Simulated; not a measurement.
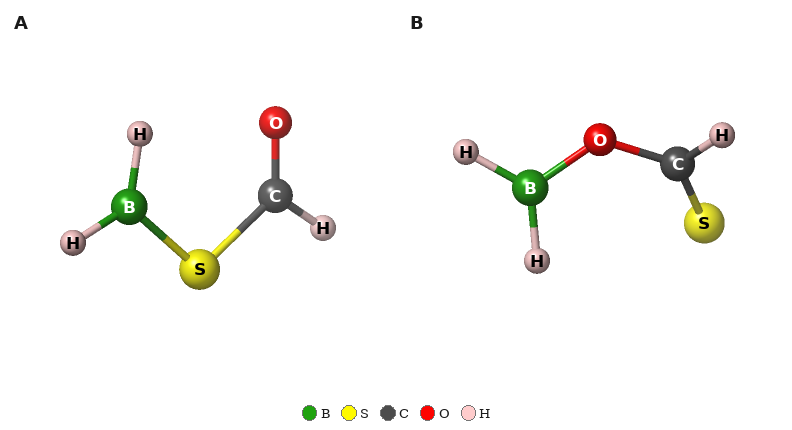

2 stationary structures of one formula. Geometries: PBE0-D4/def2-TZVP. Electronic energies: RHF-CCSD(T) (frozen core)/def2-TZVPP, without zero-point energy. No frequency run is at hand to confirm each as a minimum. Each is one conformer, not always the lowest.

### Which is lowest in energy, and by how much?

B is lowest (C1); A lies 0.153 eV above it (Cs).

Give E(B) − E(A) in eV at these levels too: r2SCAN-D4/def2-TZVPP; PBE0-D4/def2-TZVP; RHF-CCSD(T) (frozen core)/def2-TZVPP; PBE-D4/def2-TZVPP; PBE0-D4/def2-TZVPP; ωB97M-V/def2-TZVPP; B3LYP-D4/def2-TZVPP.

```
                               level  E(B) − E(A) (eV)
                r2SCAN-D4/def2-TZVPP            −0.030
                   PBE0-D4/def2-TZVP            −0.040
RHF-CCSD(T) (frozen core)/def2-TZVPP            −0.153
                   PBE-D4/def2-TZVPP            +0.016
                  PBE0-D4/def2-TZVPP            −0.041
                  ωB97M-V/def2-TZVPP            −0.132
                 B3LYP-D4/def2-TZVPP            −0.114
```

Time and hardware: 14 timed runs behind this (inputs of 7 atoms) needed 1.5 to 35 s of wall time each (median 3.5 s), on 2 threads of Arm Neoverse V1 or Arm Neoverse V2. The hosts were shared with other jobs. The program was a development build.
